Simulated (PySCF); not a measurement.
# What a change does: single-point calculation on GdH4S4

System: GdH4S4, charge −1.
Method of the first run: RKS PBE0, Gd lcecp-1-SVP with ECP53, S def2-SVP, H def2-SVP; non-relativistic Hamiltonian with a scalar-relativistic core potential; density fitting (PySCF 2.14.0).

Text and figures count atoms from 1; the logs count them from 0 in places.

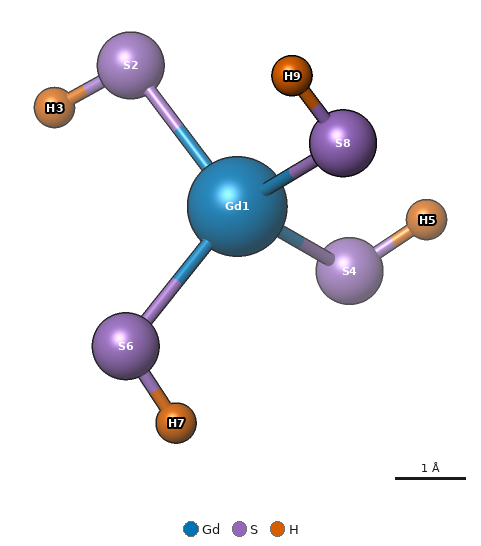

The structure as given in the input (ball-and-stick view, seen at a tilt; atoms are numbered from 1 in the order of the input). Sticks mark near contacts. Bond lengths as drawn: Gd–S 2.73 Å and H–S 1.34 Å.

### Input file, the first run
```python
mol = gto.M(atom='''
Gd     0.00000     0.00000     0.00000
S      1.57550     1.57550     1.57550
H      2.68530     0.84680     1.76600
S     -1.57550    -1.57550     1.57550
H     -2.68530    -0.84680     1.76600
S      1.57550    -1.57550    -1.57550
H      0.84680    -2.68530    -1.76600
S     -1.57550     1.57550    -1.57550
H     -0.84680     2.68530    -1.76600''',
    basis={'Gd': 'lcecp-1-SVP', 'S': 'def2-SVP', 'H': 'def2-SVP'},
    ecp={'Gd': 'lcecp-1-SVP'},
    charge=-1, spin=0)
mf = dft.RKS(mol, xc='PBE0')
mf.grids.atom_grid = (50, 194)  # f atoms: at least (60, 302), unpruned
mf = mf.density_fit()  # Gd AutoAux, S def2-universal-JKFIT, H def2-universal-JKFIT
mf.conv_tol = 1e-08; mf.max_cycle = 55
mf.kernel(dm0)
```

The script is an equivalent of the set-up of the self-consistent field. The run itself was carried out by a driver, which started from the orbitals of the step before it where there was one and computed the further properties.

Launched with:
```bash
OMP_NUM_THREADS=2 python <driver script>
```

Hardware: 2 threads of Arm Neoverse V1, 24 GiB of memory available, shared host.

### Output (the first run)
```
init E= -1657.50015693304
  HOMO = -0.0412662565093273  LUMO = 0.084919004508631  gap/eV = 3.43368
cycle= 1 E= -1629.96776884666  delta_E= 27.5  |g|=  1.4  |ddm|= 3.85
  HOMO = -0.18555137806452  LUMO = 0.10267333335367  gap/eV = 7.84299
cycle= 2 E= -1629.98213303983  delta_E= -0.0144  |g|=    1  |ddm|= 2.99
  HOMO = -0.0996475737354881  LUMO = 0.061101671244927  gap/eV = 4.37421
cycle= 3 E= -1630.26769337901  delta_E= -0.286  |g|= 0.323  |ddm|= 1.95
  HOMO = -0.100400278832073  LUMO = 0.10896331670758  gap/eV = 5.69707
cycle= 4 E= -1630.30550379155  delta_E= -0.0378  |g|= 0.0635  |ddm|= 0.596
  HOMO = -0.108388511692578  LUMO = 0.0950434611430143  gap/eV = 5.53567
cycle= 5 E= -1630.3070369898  delta_E= -0.00153  |g|= 0.0105  |ddm|= 0.129
  HOMO = -0.107435249850797  LUMO = 0.095937612235544  gap/eV = 5.53406
cycle= 6 E= -1630.30707445361  delta_E= -3.75e-05  |g|= 0.00256  |ddm|= 0.0169
  HOMO = -0.107363639825979  LUMO = 0.0961461501189112  gap/eV = 5.53778
cycle= 7 E= -1630.30707668719  delta_E= -2.23e-06  |g|= 0.000302  |ddm|= 0.00306
  HOMO = -0.107357416947056  LUMO = 0.0961618125860617  gap/eV = 5.53804
cycle= 8 E= -1630.30707671808  delta_E= -3.09e-08  |g|= 9.64e-05  |ddm|= 0.000418
  HOMO = -0.107355819626157  LUMO = 0.0961505942592517  gap/eV = 5.53769
cycle= 9 E= -1630.30707672204  delta_E= -3.96e-09  |g|= 1.46e-05  |ddm|= 0.000206
  HOMO = -0.107356488834786  LUMO = 0.0961464204784061  gap/eV = 5.53760
Extra cycle  E= -1630.30707672201  delta_E= 2.34e-11  |g|= 1.7e-05  |ddm|= 4.98e-05
converged SCF energy = -1630.30707672201
```

For the second run the input was changed thus:
```diff
-Gd     0.00000     0.00000     0.00000
-S      1.57550     1.57550     1.57550
-H      2.68530     0.84680     1.76600
-S     -1.57550    -1.57550     1.57550
-H     -2.68530    -0.84680     1.76600
-S      1.57550    -1.57550    -1.57550
-H      0.84680    -2.68530    -1.76600
-S     -1.57550     1.57550    -1.57550
-H     -0.84680     2.68530    -1.76600''',
+Gd    -0.00000    -0.00000     0.00000
+S      1.46423     1.59157     1.57890
+H      1.82783     0.50322     2.29994
+S     -1.46423    -1.59157     1.57890
+H     -1.82783    -0.50322     2.29994
+S      1.58960    -1.46659    -1.57892
+H      0.50184    -1.83261    -2.29970
+S     -1.58960     1.46659    -1.57892
+H     -0.50184     1.83261    -2.29970''',
```

Predict how the results change.

With the same method and basis, the second run lies 5.5 kcal/mol lower. The HOMO goes from −2.92 to −3.08 eV. The LUMO goes from 2.62 to 2.93 eV. The number of SCF iterations is the same.

### Output (the second run)
```
init E= -1657.53456300709
  HOMO = -0.0460904179436587  LUMO = 0.106670908778426  gap/eV = 4.15685
cycle= 1 E= -1629.97107096256  delta_E= 27.6  |g|= 1.41  |ddm|= 3.91
  HOMO = -0.188749943383949  LUMO = 0.0998839337688864  gap/eV = 7.85413
cycle= 2 E= -1629.97144219013  delta_E= -0.000371  |g|= 1.03  |ddm|= 3.08
  HOMO = -0.107608514871532  LUMO = 0.083555035157863  gap/eV = 5.20183
cycle= 3 E= -1630.27405773646  delta_E= -0.303  |g|= 0.337  |ddm|= 2.03
  HOMO = -0.106123307031213  LUMO = 0.112145964709637  gap/eV = 5.93941
cycle= 4 E= -1630.31447636405  delta_E= -0.0404  |g|= 0.0619  |ddm|= 0.606
  HOMO = -0.114342724330202  LUMO = 0.107258608152993  gap/eV = 6.03008
cycle= 5 E= -1630.31587985249  delta_E= -0.0014  |g|= 0.00955  |ddm|= 0.122
  HOMO = -0.11339918490568  LUMO = 0.107712369073554  gap/eV = 6.01675
cycle= 6 E= -1630.3159092085  delta_E= -2.94e-05  |g|= 0.00296  |ddm|= 0.0168
  HOMO = -0.113365466636099  LUMO = 0.107754142487437  gap/eV = 6.01697
cycle= 7 E= -1630.31591222031  delta_E= -3.01e-06  |g|= 0.000293  |ddm|= 0.00378
  HOMO = -0.113354445473382  LUMO = 0.107763708964956  gap/eV = 6.01693
cycle= 8 E= -1630.31591225005  delta_E= -2.97e-08  |g|= 9.56e-05  |ddm|= 0.000468
  HOMO = -0.113353033681912  LUMO = 0.10776415087885  gap/eV = 6.01691
cycle= 9 E= -1630.31591225361  delta_E= -3.56e-09  |g|= 1.54e-05  |ddm|= 0.000192
  HOMO = -0.113353330367714  LUMO = 0.107762778920484  gap/eV = 6.01688
Extra cycle  E= -1630.31591225358  delta_E= 2.86e-11  |g|= 1.9e-05  |ddm|= 5.67e-05
converged SCF energy = -1630.31591225358
```

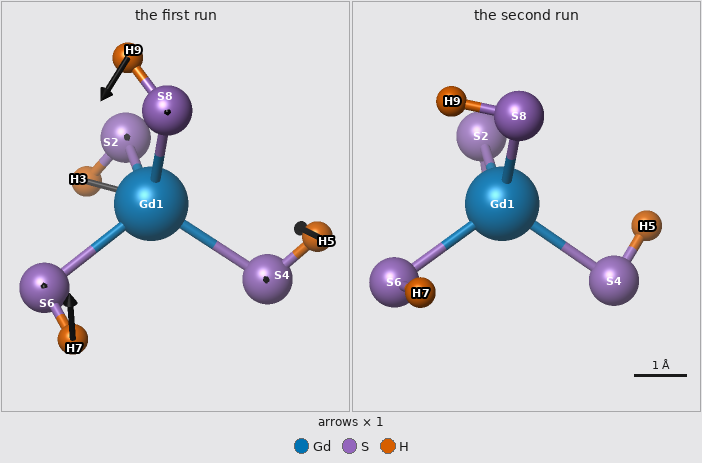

The two input geometries at one scale (ball-and-stick view, seen at a tilt). The black arrows on the first give the shifts of the atoms after the best rigid fit, at true length. The largest moves after the best rigid fit, 1.07 Å, are those of H3, H5, H7 and H9. By element the largest moves are H 1.07 Å, S 0.11 Å. Gd stays in place. Among the contacts that change: Gd1–S2 2.729 → 2.678 Å, S2–H3 1.341 → 1.355 Å.

### The two runs side by side

| quantity | the first run | the second run |
| --- | --- | --- |
| outcome | converged | converged |
| total energy (hartree) | −1630.307077 | −1630.315912 |
| HOMO (eV) | −2.92 | −3.08 |
| LUMO (eV) | 2.62 | 2.93 |
| SCF iterations | 9 | 9 |
| basis functions | 125 | 125 |
| wall time (shared host) | 6 s | 4.2 s |
